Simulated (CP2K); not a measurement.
# Core excitations of pyridine at the C K edge

The C K edge of one free molecule of pyridine (C₅H₅N), computed by linear-response time-dependent DFT in CP2K (PBE with 45 % exact exchange, aug-cc-pVDZ basis) at a relaxed geometry; the core level is corrected by the GW2X method. Each line is drawn as a Gaussian of 0.5 eV full width. Dashed lines mark the ionisation thresholds.

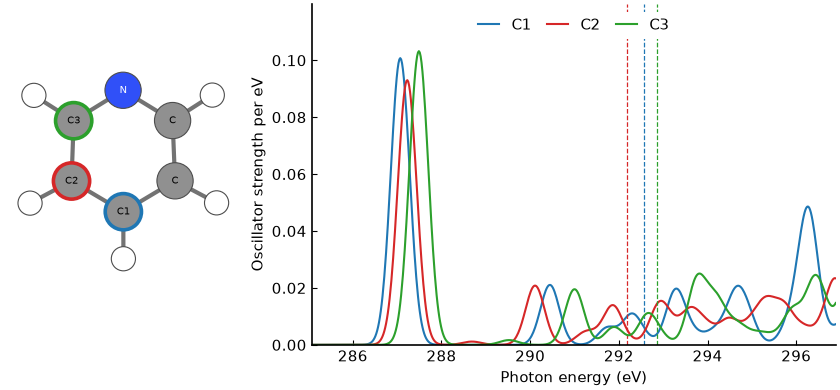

The first maxima lie at 287.1 eV for C1 (bonded to two C and H), 287.2 eV for C2 (bonded to two C and H) and 287.5 eV for C3 (bonded to C, N and H). The level of C3 is the deepest: its ionisation energy, 292.9 eV, exceeds that of C2 by 0.7 eV. C2 and C3 stand for several atoms each with the same bonds; the curves are for one atom. C 1s lines computed in this way lie anywhere from about right to 2.5 eV too high, depending on the molecule; vibrations are left out. Lines above the threshold stand for a continuum and depend on the basis set.

The run (CP2K, core-level spectrum, PBEh(45%), all-electron, C5H5N, 11 atoms, basis aug-cc-pVDZ) took 21 s on 4 threads of Arm Neoverse V1, shared host.
